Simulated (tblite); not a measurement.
# C6H17FGe2Si2: the cost of one run

Computed with tblite 0.8.0 (tight binding) and PySCF 2.14.0 (DFT, with response routines of our own); each step states its level. Atoms count from 0 throughout.

## 1. The starting structure

28 atoms, charge 0, multiplicity 1; geometry from: UFF geometry. This is the first candidate.

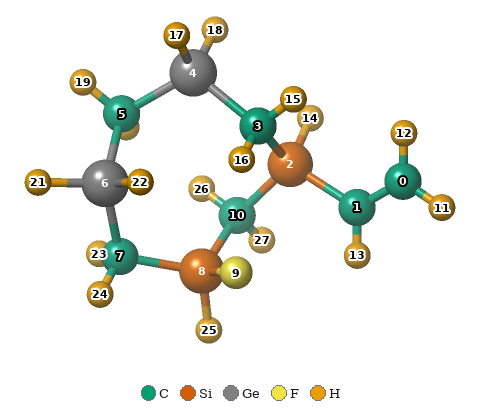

The starting geometry (carbon teal, silicon orange, germanium grey, fluorine yellow, hydrogen amber), atoms numbered.

## 2. GFN2-xTB relaxation, isomer A, conformer 1

What the job is given:

```
{"job": {"xc": "GFN2-xTB", "basis": "xTB", "kind": "relax"}, "charge": 0, "multiplicity": 1}
C     -3.941700     0.240500    -1.053700
C     -3.044100    -0.439900    -0.374300
Si    -1.574200     0.394100     0.405400
C     -0.591900     1.252100    -0.949300
Ge     0.849500     2.314200    -0.179500
C      2.291400     1.262900     0.585000
Ge     2.703900    -0.280400    -0.527100
C      2.126900    -1.923800     0.347200
Si     0.264800    -2.122400     0.278800
F     -0.289100    -2.051400    -1.313100
C     -0.597100    -0.862700     1.375700
H     -4.801900    -0.273900    -1.491800
H     -3.867100     1.319100    -1.172200
H     -3.145500    -1.518000    -0.247200
H     -2.083900     1.428000     1.336800
H     -1.270700     1.921000    -1.490300
H     -0.181000     0.500100    -1.642700
H      1.446800     3.165500    -1.332600
H      0.277000     3.274300     0.896400
H      3.205100     1.904700     0.662600
H      2.020000     0.939100     1.612500
H      4.242600    -0.355800    -0.672400
H      2.111800    -0.149600    -1.934200
H      2.447500    -1.932000     1.400200
H      2.585800    -2.785400    -0.176200
H     -0.068700    -3.453800     0.814100
H      0.155600    -0.339400     2.007400
H     -1.292500    -1.399700     2.053200
```

Started as:

```sh
$ OMP_NUM_THREADS=1 python ens_run.py task.json out
```

This one command runs the whole study; its stages follow in the order run.

Q: Estimate the wall time of this first job on 1 thread of Arm Neoverse V1, shared host.

About 5.1 s.
